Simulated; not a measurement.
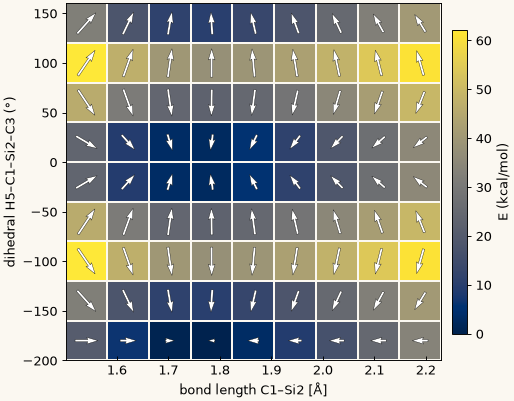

Energy landscape of C2H5NaSi, SMILES C=[Si](C)[Na]. 
- The first coordinate is: bond length C1–Si2; the second: dihedral H5–C1–Si2–C3.
- Nothing is relaxed (all other coordinates rigid).
- The scan uses a 9 × 9 grid.
- Points are written as (first, second).
- All energies are given in kcal/mol relative to the lowest grid point.
- Energies and slopes of some neighbouring points disagree (a jump in structure or state, or too coarse a mesh).
- Theory: RKS PBE-D4/def2-SVP.

Drawn: one coloured cell a grid point, arrows along the force (downhill), their lengths compressed. 

Question: What does the map say about the system?

Answer: The lowest grid point is at (1.784 Å, −180°). Some other grid points that lie below all their computed neighbours, which need not make them true minima: (1.784 Å, 20°) (2.6 kcal/mol higher). The highest grid point, (1.541 Å, 100°), lies 62.1 kcal/mol above the lowest.

The input of one point:

```yaml
crystal:
  periodic: [false, false, false]
  atoms:
    - { symbol: C, position_ang: [-0.530272, 1.522778, -0.418943] }
    - { symbol: Si, position_ang: [-0.286499, -0.237585, -0.574991] }
    - { symbol: C, position_ang: [0.701758, -0.965033, 0.904379] }
    - { symbol: Na, position_ang: [-1.350174, -1.397636, -2.802398] }
    - { symbol: H, position_ang: [-1.077851, 2.109482, -1.178128] }
    - { symbol: H, position_ang: [-0.154929, 2.123963, 0.431722] }
    - { symbol: H, position_ang: [0.112568, -1.739077, 1.439538] }
    - { symbol: H, position_ang: [1.640077, -1.449483, 0.561389] }
    - { symbol: H, position_ang: [0.963969, -0.162241, 1.624958] }
basis:
  gaussian: { orbitals: def2-SVP }
hamiltonian:
  xc: pbe
  dispersion: d4
output:
  forces: true
```

Each point was launched as `dft run input.yaml --threads 1 --pin off --max-ram 2560MiB --backend cpu --events-out ev --progress --plain --runs-dir out`. The whole map (81 points run) took 14 min on 1 thread of Arm Neoverse V2, with other jobs on the host.
